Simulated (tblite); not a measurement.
## TiCl4: geometry relaxation

System: TiCl4.
Method: GFN2-xTB geometry optimisation, gas phase (tblite 0.8.0).

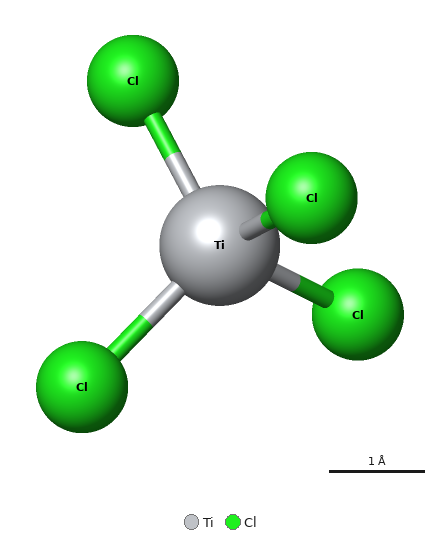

The starting structure (ball-and-stick view, seen at a tilt). Sticks mark near contacts. Bond lengths as drawn: Cl–Ti 2.09 to 2.14 Å.

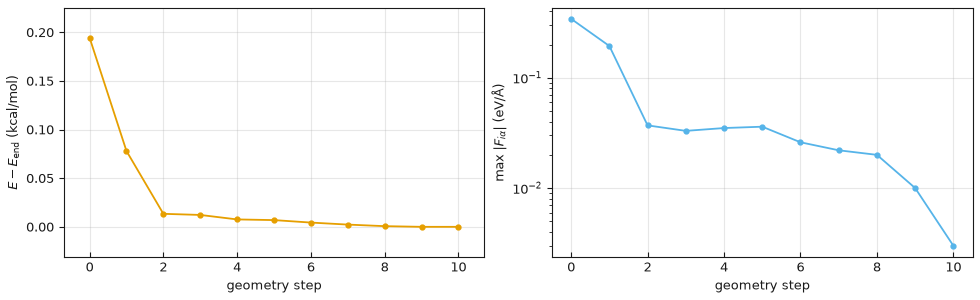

Progress of the relaxation, step by step (steps are counted from 0).

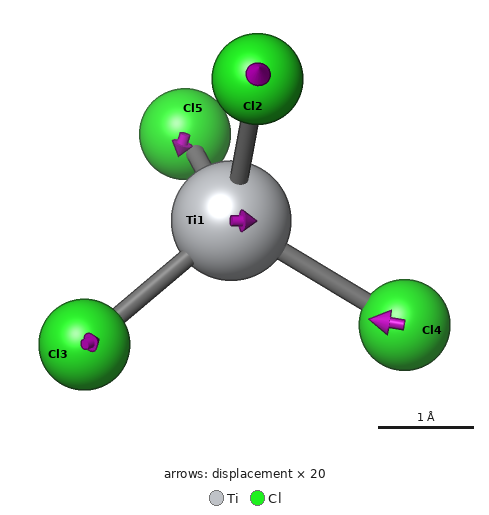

The starting structure with the displacements as pink arrows, magnified 20 times (ball-and-stick view, seen at a tilt). The two geometries are laid on each other by the best rigid fit. The largest move after the best rigid fit is that of Cl4, 0.020 Å. By element the largest moves are Cl 0.020 Å, Ti 0.015 Å. Among the contacts that change: Ti1–Cl4 2.142 → 2.111 Å, Ti1–Cl2 2.093 → 2.111 Å. After 10 geometry steps the energy has fallen by 0.19 kcal/mol. Largest force component: 0.34 eV/Å at the start, 0.003 eV/Å at the end. (Atoms are counted from 1 in the order of the input.)

The input that produced these results follows, with the program's output.

### The input
```
{"job": {"kind": "relax", "xc": "GFN2-xTB", "basis": "xTB"}, "charge": 0, "multiplicity": 1}
Ti     0.016300    -0.006200    -0.005200
Cl    -0.001200    -0.006000     2.088100
Cl     2.004600     0.002200    -0.709500
Cl    -1.004900     1.740700    -0.707800
Cl    -0.997600    -1.725000    -0.699900
```

The first line tells a small driver script what to run in tblite; the rest is the geometry in Å.

Launch command:
```bash
OMP_NUM_THREADS=1 python <driver script> task.json out
```

### Log
```
step      E/eV     max force
  0    -545.64748    0.495
  1    -545.65253    0.289
  2    -545.65533    0.037
  3    -545.65538    0.033
  4    -545.65558    0.036
  5    -545.65561    0.037
  6    -545.65572    0.027
  7    -545.65581    0.026
  8    -545.65588    0.021
  9    -545.65591    0.012
 10    -545.65591    0.004
```

### Trajectory as extended XYZ (Å, eV, eV/Å), 11 frames, from step=0 to step=10
```
5
Properties=species:S:1:pos:R:3:forces:R:3 step=0 energy=-545.64748
Ti    0.0163   -0.0062   -0.0052   -0.2250   0.2780  -0.3420
Cl   -0.0012   -0.0060    2.0881    0.0110   0.0050   0.2480
Cl    2.0046    0.0022   -0.7095    0.0090  -0.0030  -0.0090
Cl   -1.0049    1.7407   -0.7078    0.1820  -0.2990   0.1110
Cl   -0.9976   -1.7250   -0.6999    0.0230   0.0190  -0.0090
5
Properties=species:S:1:pos:R:3:forces:R:3 step=1 energy=-545.65253
Ti    0.0131   -0.0022   -0.0101   -0.1410   0.1720  -0.1840
Cl   -0.0010   -0.0059    2.0916    0.0110   0.0060   0.1320
Cl    2.0048    0.0022   -0.7096   -0.0100  -0.0020  -0.0040
Cl   -1.0023    1.7364   -0.7062    0.1200  -0.1940   0.0680
Cl   -0.9972   -1.7247   -0.7000    0.0200   0.0180  -0.0120
5
Properties=species:S:1:pos:R:3:forces:R:3 step=2 energy=-545.65533
Ti    0.0080    0.0039   -0.0167   -0.0030  -0.0100   0.0320
Cl   -0.0006   -0.0057    2.0964    0.0090   0.0080  -0.0160
Cl    2.0044    0.0021   -0.7098   -0.0370   0.0000   0.0030
Cl   -0.9980    1.7295   -0.7038    0.0150  -0.0150  -0.0050
Cl   -0.9965   -1.7241   -0.7004    0.0150   0.0170  -0.0140
5
Properties=species:S:1:pos:R:3:forces:R:3 step=3 energy=-545.65538
Ti    0.0080    0.0038   -0.0163   -0.0060  -0.0070   0.0240
Cl   -0.0005   -0.0056    2.0961    0.0090   0.0080  -0.0070
Cl    2.0039    0.0021   -0.7098   -0.0330   0.0000   0.0020
Cl   -0.9978    1.7293   -0.7039    0.0150  -0.0160  -0.0040
Cl   -0.9963   -1.7239   -0.7006    0.0140   0.0140  -0.0150
5
Properties=species:S:1:pos:R:3:forces:R:3 step=4 energy=-545.65558
Ti    0.0072    0.0032   -0.0137   -0.0090  -0.0040  -0.0030
Cl    0.0005   -0.0047    2.0954    0.0070   0.0060   0.0350
Cl    2.0002    0.0021   -0.7096   -0.0050   0.0000  -0.0060
Cl   -0.9960    1.7273   -0.7043    0.0040   0.0010  -0.0090
Cl   -0.9947   -1.7222   -0.7022    0.0020  -0.0040  -0.0180
5
Properties=species:S:1:pos:R:3:forces:R:3 step=5 energy=-545.65561
Ti    0.0069    0.0031   -0.0132   -0.0070  -0.0050   0.0000
Cl    0.0009   -0.0044    2.0958    0.0070   0.0060   0.0360
Cl    1.9993    0.0021   -0.7096    0.0000   0.0000  -0.0070
Cl   -0.9955    1.7268   -0.7045    0.0000   0.0070  -0.0110
Cl   -0.9943   -1.7219   -0.7028    0.0000  -0.0080  -0.0180
5
Properties=species:S:1:pos:R:3:forces:R:3 step=6 energy=-545.65572
Ti    0.0056    0.0025   -0.0116   -0.0020  -0.0050   0.0140
Cl    0.0022   -0.0033    2.0980    0.0040   0.0040   0.0260
Cl    1.9964    0.0022   -0.7100    0.0130   0.0000  -0.0100
Cl   -0.9939    1.7255   -0.7054   -0.0080   0.0190  -0.0130
Cl   -0.9931   -1.7212   -0.7054   -0.0070  -0.0180  -0.0170
5
Properties=species:S:1:pos:R:3:forces:R:3 step=7 energy=-545.65581
Ti    0.0046    0.0017   -0.0098    0.0000   0.0000   0.0220
Cl    0.0034   -0.0022    2.1007    0.0020   0.0020   0.0120
Cl    1.9943    0.0022   -0.7106    0.0180   0.0000  -0.0090
Cl   -0.9927    1.7249   -0.7066   -0.0090   0.0190  -0.0100
Cl   -0.9922   -1.7210   -0.7080   -0.0100  -0.0200  -0.0140
5
Properties=species:S:1:pos:R:3:forces:R:3 step=8 energy=-545.65588
Ti    0.0036    0.0010   -0.0079   -0.0010   0.0070   0.0200
Cl    0.0045   -0.0012    2.1036    0.0000   0.0000  -0.0030
Cl    1.9929    0.0023   -0.7113    0.0140   0.0000  -0.0060
Cl   -0.9920    1.7250   -0.7080   -0.0050   0.0080  -0.0040
Cl   -0.9917   -1.7213   -0.7108   -0.0080  -0.0150  -0.0070
5
Properties=species:S:1:pos:R:3:forces:R:3 step=9 energy=-545.65591
Ti    0.0034    0.0008   -0.0071   -0.0020   0.0070   0.0100
Cl    0.0048   -0.0009    2.1045    0.0000   0.0000  -0.0050
Cl    1.9930    0.0023   -0.7117    0.0060   0.0000  -0.0020
Cl   -0.9921    1.7254   -0.7085   -0.0010   0.0000   0.0000
Cl   -0.9918   -1.7218   -0.7116   -0.0040  -0.0060  -0.0030
5
Properties=species:S:1:pos:R:3:forces:R:3 step=10 energy=-545.65591
Ti    0.0034    0.0010   -0.0069   -0.0010   0.0030   0.0030
Cl    0.0048   -0.0010    2.1044    0.0000   0.0000  -0.0030
Cl    1.9933    0.0022   -0.7117    0.0010   0.0000   0.0000
Cl   -0.9922    1.7255   -0.7085    0.0010  -0.0020   0.0010
Cl   -0.9920   -1.7221   -0.7116   -0.0010  -0.0010  -0.0010
```

### Key numbers

- outcome: converged
- total energy: −545.6559 eV
- hardware: 1 CPU thread, shared host
- peak memory: 0.18 GiB

Run time: the GFN2-xTB geometry optimisation behind this (5 atoms in its input) took 0.07 s (wall time) on one thread of Arm Neoverse V1. The machine was shared with other jobs.
